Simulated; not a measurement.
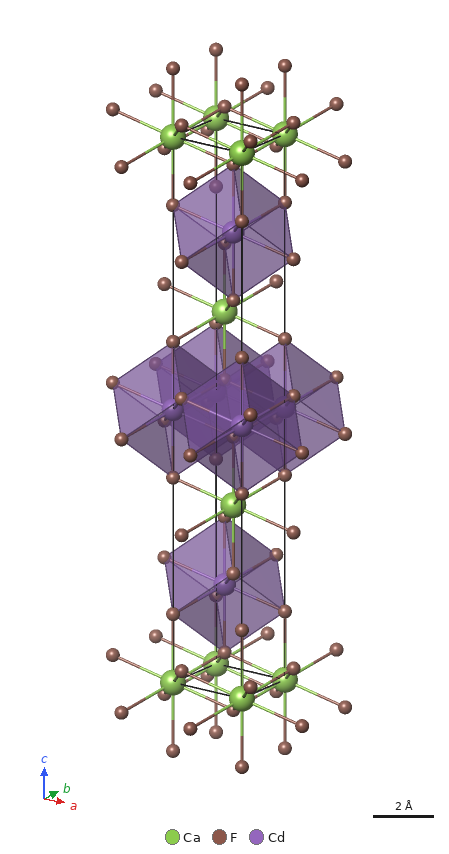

We look at a polyhedral model of the crystal slightly off an axis. Atoms at the boundary of the conventional unit cell (the box) are drawn once for each face, edge or corner they touch. A few atoms beyond the faces are included.

CaCdF4, space group R-3m (No. 166), a = 3.824 Å, b = 3.824 Å, c = 18.799 Å, α = 90.00°, β = 90.00°, γ = 120.00°. The structure was taken from a structure type filled with these elements by a generator (whether the compound takes this form wasn't checked). Earlier steps of the study may have refined or changed the cell and positions. The program was used for an electronic-structure calculation on it.

This one geometry was computed with an electronic-structure code (DFT, plane waves, PAW) at five levels of theory: PBE0, HSE06, PBE, r2SCAN and PBE with spin-orbit coupling. It was relaxed beforehand with r2SCAN.

> Which level gives the highest pressure at this volume, and what does that say about its equilibrium volume?

Highest: PBE (4.4 GPa) and PBE with spin-orbit coupling (4.4 GPa), which points to the largest equilibrium volume. Lowest, with the smallest volume: r2SCAN (0.0 GPa). Levels within 0.5 GPa of each other can't be told apart.

> How does the band gap change with the level of theory?

PBE with spin-orbit coupling: a gap of 4.48 eV, indirect; PBE: a gap of 4.49 eV, indirect; r2SCAN: a gap of 5.17 eV, indirect; HSE06: a gap of 6.59 eV, indirect; PBE0: a gap of 7.36 eV, indirect.

> Collect the results in a table.

| level | cutoff (eV) | k-mesh of the run's cell | gap (eV) | pressure (GPa) |
| --- | --- | --- | --- | --- |
| PBE0 | 420 | 4×4×4 | 7.36 | 1.3 |
| HSE06 | 420 | 4×4×4 | 6.59 | 1.6 |
| PBE | 420 | 8×8×8 | 4.49 | 4.4 |
| r2SCAN | 500 | 8×8×8 | 5.17 | 0.0 |
| PBE with spin-orbit coupling | 420 | 8×8×8 | 4.48 | 4.4 |

Gaps are taken on the k-mesh, the band path or extra points of each run.

Run times: 5 timed runs behind this (inputs of 6 atoms) took 4 to 45 s of wall time each (median 27 s), on 4 threads of Arm Neoverse V2. Of these: PBE band structure, 4 s; r2SCAN single point, 6.5 s; HSE06 single point, 44 s; PBE0 single point, 45 s. Launch command: `dft run input.yaml --threads 4 --pin off --max-ram 6451MiB --backend cpu --events-out ev --progress --plain --runs-dir out`. Each time covers all that its run computed. The hosts were shared, so the times are rough. The program was a development build.
